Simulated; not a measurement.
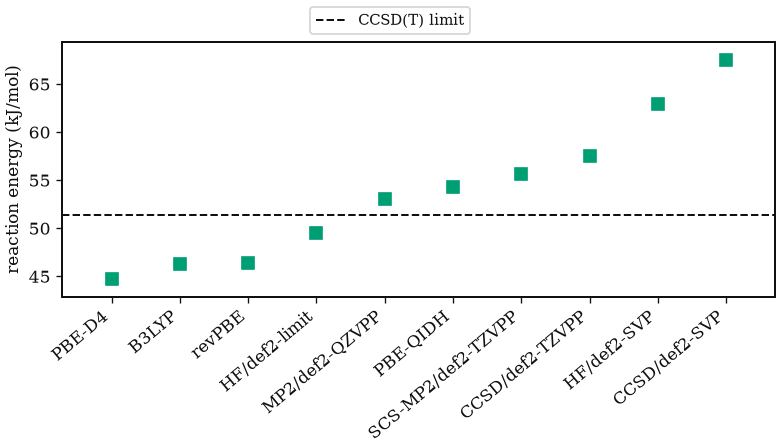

Electronic reaction energy of BH₂SeCl (ClB[SeH]) + PH₃O₂ (OPO) → PH₃SeO₂ (OP(O)[SeH]) + BH₂Cl (BCl) (SMILES in brackets) at several levels (functionals in def2-TZVPP unless a basis is named), isolated molecules at PBE0-D4 triple-zeta geometries, minima by their frequencies, no zero-point or thermal terms. The line is frozen-core CCSD(T) at the basis limit (MP2 extrapolated from triple and quadruple zeta, plus CCSD(T) less MP2 in a smaller set). PBE-QIDH holds a correlation term that converges slowly with the basis, so part of the distance to the limit is basis error. No dispersion term is added to B3LYP, revPBE and PBE-QIDH. The distance of MP2/def2-QZVPP, SCS-MP2/def2-TZVPP, CCSD/def2-TZVPP, HF/def2-SVP and CCSD/def2-SVP to the limit includes basis error. The limit lies 5.0 kJ/mol from CCSD(T)/def2-TZVPP, so the line itself is uncertain by a part of that.

What range do the values span, the line included?

Answer. From 44.7 kJ/mol (PBE-D4) to 67.6 kJ/mol (CCSD/def2-SVP).

Which level comes closest to the line (CCSD(T) limit), and which misses most?

Answer. Closest MP2/def2-QZVPP (53.1 kJ/mol), against 51.4 kJ/mol; farthest CCSD/def2-SVP (67.6 kJ/mol).

Note: no scalar relativity up to krypton; outer-core shells are correlated without core-valence functions, which makes the correlated values less sure.
